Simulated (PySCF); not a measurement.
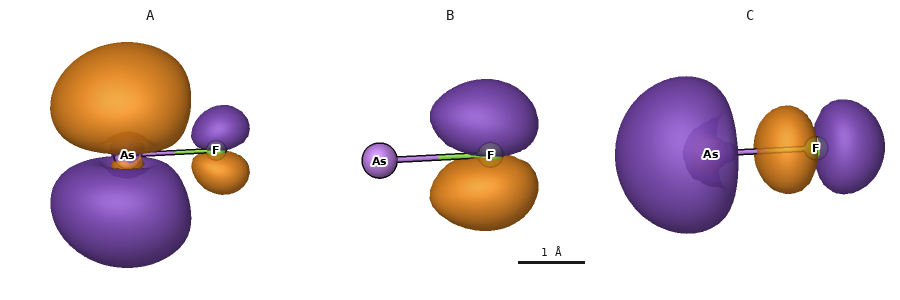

The picture shows: AsF (triplet). Three frontier β-spin orbitals, each drawn at the value that holds 80 % of its norm (orange and purple are the two phases), in no order; of a degenerate pair one member is drawn.

All numbers below come from PySCF 2.14.0, PBE0/6-31G(d,p), non-relativistic, at a bond length of 1.753 Å.

Name the orbitals and rank them from lowest to highest energy.

Orbital B: π, occupied in this spin, −11.32 eV; mainly on F (90 %).
Orbital C: σ, occupied in this spin, −11.02 eV; shared between the atoms (As 60 %, F 40 %).
Orbital A: π, empty in this spin, −2.60 eV; mainly on As (95 %).
